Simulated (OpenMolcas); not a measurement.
**C3H10OSi (trimethylsilanol): methods side by side**

C3H10OSi has 15 atoms, charge 0, and is taken as a singlet. SMILES: `C[Si](C)(C)O`. The coordinates come from a PBE0-D4/def2-TZVP relaxation. This is one conformer, not always the lowest.

Each level gives the HOMO–LUMO gap (eV). The values are calculated.

```json
{"level": "SVWN5/6-31G* (spherical functions)", "kind": "LDA", "program": "OpenMolcas", "value (eV)": "6.98", "CPU time": "91 s"}
{"level": "BLYP/6-31G* (spherical functions)", "kind": "GGA", "program": "OpenMolcas", "value (eV)": "6.97", "CPU time": "2 min"}
{"level": "revPBE/6-31G* (spherical functions)", "kind": "GGA", "program": "OpenMolcas", "value (eV)": "7.15", "CPU time": "2 min"}
{"level": "TPSS/6-31G* (spherical functions)", "kind": "meta-GGA", "program": "OpenMolcas", "value (eV)": "7.46", "CPU time": "2.6 min"}
{"level": "r2SCAN/6-31G* (spherical functions)", "kind": "meta-GGA", "program": "OpenMolcas", "value (eV)": "8.06", "CPU time": "2.3 min"}
{"level": "BHLYP/6-31G* (spherical functions)", "kind": "global hybrid", "program": "OpenMolcas", "value (eV)": "11.82", "CPU time": "1.9 min"}
{"level": "PBE0/6-31G* (spherical functions)", "kind": "global hybrid", "program": "OpenMolcas", "value (eV)": "9.58", "CPU time": "2.1 min"}
{"level": "B3LYP/6-31G* (Cartesian functions)", "kind": "global hybrid", "program": "OpenMolcas", "value (eV)": "8.93", "CPU time": "1.9 min"}
```

The values span 6.97 to 11.82 eV. Orbital gaps aren't excitation energies; they tend to grow with the share of exact exchange. CPU times are rough (shared hosts).

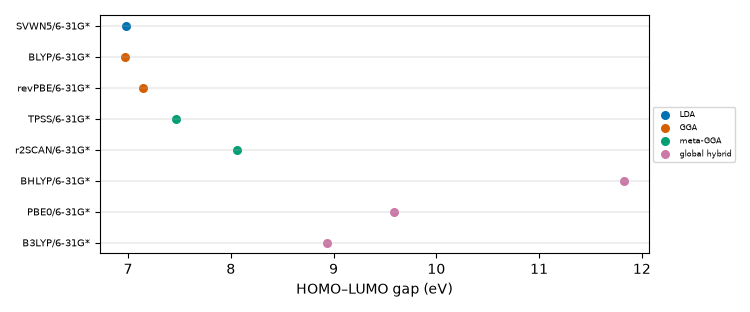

The values of the table, level by level.

Hardware used for the timed runs behind this: one thread of Intel Xeon Platinum 8259CL (Skylake/Cascade Lake). The machines were shared with other jobs.
